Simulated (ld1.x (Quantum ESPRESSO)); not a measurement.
# Rhodium: generating and testing a PAW potential

Do these settings give a usable potential? It is generated, then checked for transferability, scattering, ghosts and hardness.

Method: ld1.x (Quantum ESPRESSO) 7.5, PBE, scalar-relativistic.

## 1. Starting point

The settings as typed:

* element: rhodium (Rh, Z = 45)
* type: PAW
* frozen core: [Ar] 3d10 4s2
* valence charge: 15
* reference configuration: 4p6 4d8 5s1 5p0
* partial waves: 5s (bound): rcut 2.35, rcutus 2.55 bohr; 5s channel at 3.65 Ry: rcut 2.35, rcutus 2.55 bohr; 4p (bound): rcut 1.65, rcutus 1.85 bohr; 5p (bound, empty): rcut 1.65, rcutus 1.85 bohr; 4d (bound): rcut 1.55, rcutus 2.10 bohr; 4d channel at 0.05 Ry: rcut 1.55, rcutus 2.10 bohr
* local potential: all-electron potential smoothed inside 1.75 bohr (lloc = -1)
* core correction: Bessel-smoothed model core, default radius (core density twice the valence density)
* augmentation charge: BESSEL, radius 1.40 bohr

The nodes and maxima of the atom's own shells, from an earlier all-electron run, set the scale for the radii.

All-electron outer shells of the reference configuration (PBE, scalar-relativistic, ld1.x):

| shell | level (eV) | outermost node (bohr) | outermost maximum (bohr) |
| --- | --- | --- | --- |
| 3d | -300.61 | – | 0.29 |
| 4s | -82.49 | 0.47 | 0.88 |
| 4p | -50.42 | 0.47 | 0.94 |
| 4d | -5.94 | 0.46 | 1.14 |
| 5s | -4.30 | 1.19 | 2.63 |
| 5p | -0.85 | 1.35 | 3.93 |

## 2. Generation

Rh.in reads:

```
 &input
   title='Rh', zed=45., rel=1, dft='PBE', iswitch=3,
   config='[Kr] 4d8 5s1 5p0',
   nld=3, rlderiv=2.75, eminld=-6.0, emaxld=5.0, deld=0.02
 /
 &inputp
   pseudotype=3, lpaw=.true., tm=.true., lloc=-1, rcloc=1.75,
   nlcc=.true., new_core_ps=.true.,
   which_augfun='BESSEL', rmatch_augfun=1.40,
   file_pseudopw='Rh.UPF', file_wfcaegen='ae.wfc', file_wfcncgen='nc.wfc', file_beta='beta', file_chi='chi', file_wfcusgen='us.wfc'
 /
6
5S  1  0   1.00   0.00  2.35  2.55  0.0
5S  1  0   0.00   3.65  2.35  2.55  0.0
4P  2  1   6.00   0.00  1.65  1.85  0.0
5P  3  1   0.00   0.00  1.65  1.85  0.0
4D  3  2   8.00   0.00  1.55  2.10  0.0
4D  3  2   0.00   0.05  1.55  2.10  0.0
 &test
   configts(1)='4p6 4d8 5s1 5p0'
 /
```

Run with:

```
$ ld1.x < Rh.in > Rh.out
```

What the program wrote to Rh.out (without the banner and most projector matrices):

```text
     Program LD1 v.7.5
     --------------------------- All-electron run ----------------------------

     Rh
     scalar relativistic calculation

     atomic number is 45.00
     dft =PBE   lsd =0 sic =0 latt =0  beta=0.20 tr2=1.0E-14
     Exchange-correlation= PBE
                           (   1   4   3   4   0   0   0)
     mesh =1233 r(mesh) =  98.82371 a.u. xmin = -7.00 dx = 0.01250
     1 Ry =  13.60569312 eV, c = 137.03599908

     n l     nl                  e(Ry)          e(Ha)          e(eV)
     1 0     1S 1( 2.00)     -1693.3289      -846.6645    -23038.9134
     2 0     2S 1( 2.00)      -245.4905      -122.7453     -3340.0684
     2 1     2P 1( 6.00)      -220.0045      -110.0023     -2993.3141
     3 0     3S 1( 2.00)       -43.8678       -21.9339      -596.8524
     3 1     3P 1( 6.00)       -35.4892       -17.7446      -482.8551
     4 0     4S 1( 2.00)        -6.0632        -3.0316       -82.4943
     4 1     4P 1( 6.00)        -3.7058        -1.8529       -50.4205
     3 2     3D 1(10.00)       -22.0941       -11.0470      -300.6054
     4 2     4D 1( 8.00)        -0.4366        -0.2183        -5.9401
     5 0     5S 1( 1.00)        -0.3160        -0.1580        -4.3000
     5 1     5P 1( 0.00)        -0.0625        -0.0313        -0.8508

     final scf error:  2.7E-15 reached in  34 iterations

     Etot =   -9568.237170 Ry,   -4784.118585 Ha, -130182.498656 eV

     Ekin =    9909.476171 Ry,    4954.738085 Ha,  134825.291786 eV
     Encl =  -23095.705631 Ry,  -11547.852816 Ha, -314233.083280 eV
     Eh   =    3894.991096 Ry,    1947.495548 Ha,   52994.053563 eV
     Exc  =    -276.998804 Ry,    -138.499402 Ha,   -3768.760725 eV

     normalization and overlap integrals

     s(1S/1S) =  1.000000  <r> =   0.0326  <r2> =    0.0014  r(max) =   0.0211
     s(2S/2S) =  1.000000  <r> =   0.1419  <r2> =    0.0237  r(max) =   0.1201
     s(2P/2P) =  1.000000  <r> =   0.1237  <r2> =    0.0187  r(max) =   0.0959
     s(3S/3S) =  1.000000  <r> =   0.3906  <r2> =    0.1746  r(max) =   0.3520
     s(3P/3P) =  1.000000  <r> =   0.3905  <r2> =    0.1772  r(max) =   0.3433
     s(4S/4S) =  1.000000  <r> =   0.9803  <r2> =    1.0896  r(max) =   0.8766
     s(4P/4P) =  1.000000  <r> =   1.0819  <r2> =    1.3435  r(max) =   0.9449
     s(3D/3D) =  1.000000  <r> =   0.3704  <r2> =    0.1640  r(max) =   0.2918
     s(4D/4D) =  1.000000  <r> =   1.5921  <r2> =    3.1759  r(max) =   1.1398
     s(5S/5S) =  1.000000  <r> =   3.3065  <r2> =   12.7169  r(max) =   2.6336
     s(5P/5P) =  1.000000  <r> =   5.3143  <r2> =   34.1679  r(max) =   3.9288

     ------------------------ End of All-electron run ------------------------

     --------------------- Generating PAW atomic setup --------------------

      Generating local potential from pseudized AE potential:
      Matching radius rcloc =   1.7500

      Local pseudo, rcloc= 1.765 Estimated cut-off energy=     8.13 Ry

      Computing core charge for nlcc:

       r > 0.67 : true rho core
      Core charge pseudized with two Bessel functions
      Integrated core pseudo-charge :  15.74
      Wfc-us  5S rcutus= 2.569  Estimated cut-off energy=     6.66 Ry
      Wfc-us  5S rcutus= 2.569  Estimated cut-off energy=    14.74 Ry
      Wfc-us  4P rcutus= 1.856  Estimated cut-off energy=    25.07 Ry
      Wfc-us  5P rcutus= 1.856  Estimated cut-off energy=    46.76 Ry
      Wfc-us  4D rcutus= 2.103  Estimated cut-off energy=    26.44 Ry
      Wfc-us  4D rcutus= 2.103  Estimated cut-off energy=    31.00 Ry

     Required augmentation: BESSEL   radius:    1.400000
     Suggested rho cutoff for augmentation:  49.97 Ry

     Estimated PAW energy = -414.758609 Ryd

     The PAW screened D coefficients
     0.78250     0.80771     0.00000     0.00000     0.00000     0.00000
     0.80771     1.08433     0.00000     0.00000     0.00000     0.00000
     0.00000     0.00000    -1.78016     0.26718     0.00000     0.00000
     0.00000     0.00000     0.26718    -0.05209     0.00000     0.00000
     0.00000     0.00000     0.00000     0.00000    -0.66032    -0.36335
     0.00000     0.00000     0.00000     0.00000    -0.36335    -0.19700

     The PAW descreened D coefficients (US)
    -0.36324    -0.18802     0.00000     0.00000     0.00000     0.00000
    -0.18802     0.45084     0.00000     0.00000     0.00000     0.00000
     0.00000     0.00000     1.76584    -0.82064     0.00000     0.00000
     0.00000     0.00000    -0.82064    -0.84790     0.00000     0.00000
     0.00000     0.00000     0.00000     0.00000     3.09950     1.96152
     0.00000     0.00000     0.00000     0.00000     1.96152     1.24150

     ------------------- End of pseudopotential generation -------------------

     [... the all-electron block is printed once more ...]


     Computing logarithmic derivative in   2.75139
     Computing logarithmic derivative in   2.75139
     Computing the partial wave expansion
     R is outside the sphere for l=    0 j= 0.00
     R is outside the sphere for l=    0 j= 0.00
     R is outside the sphere for l=    1 j= 0.00
     R is outside the sphere for l=    1 j= 0.00
     R is outside the sphere for l=    2 j= 0.00
     R is outside the sphere for l=    2 j= 0.00

     ---------------------- Testing the pseudopotential ----------------------

     Rh
     scalar relativistic calculation

     atomic number is 45.00   valence charge is 15.00
     dft = SLA  PW   PBX  PBC   lsd =0 sic =0 latt =0  beta=0.20 tr2=1.0E-14
     mesh =1233 r(mesh) =  98.82371 xmin = -7.00 dx = 0.01250

     n l     nl             e AE (Ry)        e PS (Ry)    De AE-PS (Ry)
     2 1     4P   1( 6.00)       -3.70584       -3.70584       -0.00000
     3 2     4D   1( 8.00)       -0.43659       -0.43659        0.00000
     1 0     5S   1( 1.00)       -0.31604       -0.31605        0.00000
     3 1     5P   1( 0.00)       -0.06254       -0.06254        0.00000

     eps = 1.3E-15  iter =  4

     Etot =   -9568.237170 Ry,   -4784.118585 Ha, -130182.498656 eV
     Etotps =  -414.758585 Ry,    -207.379293 Ha,   -5643.078030 eV

     Ekin =     242.867707 Ry,     121.433853 Ha,    3304.383488 eV
     Encl =    -522.430662 Ry,    -261.215331 Ha,   -7108.031261 eV
     Ehrt =     141.803173 Ry,      70.901586 Ha,    1929.330451 eV
     Ecxc =    -276.998803 Ry,    -138.499401 Ha,   -3768.760708 eV
     (Ecc =     -57.796492 Ry,     -28.898246 Ha,    -786.361337 eV)

     ---------------------- End of pseudopotential test ----------------------
```

It took 2.3 s on 1 thread of Neoverse-V1, shared host. (Generation and the later configuration tests together.)

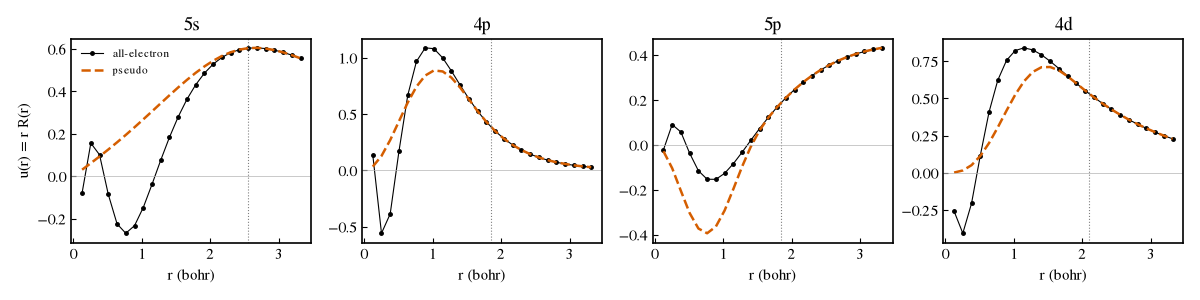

Bound waves of the atom and their pseudo partners (5s, 4p, 5p, 4d), with the matching radii dotted. The curves join 26 sampled radii, too few to resolve the innermost nodes.

(Part 1 of 2 ends here.)
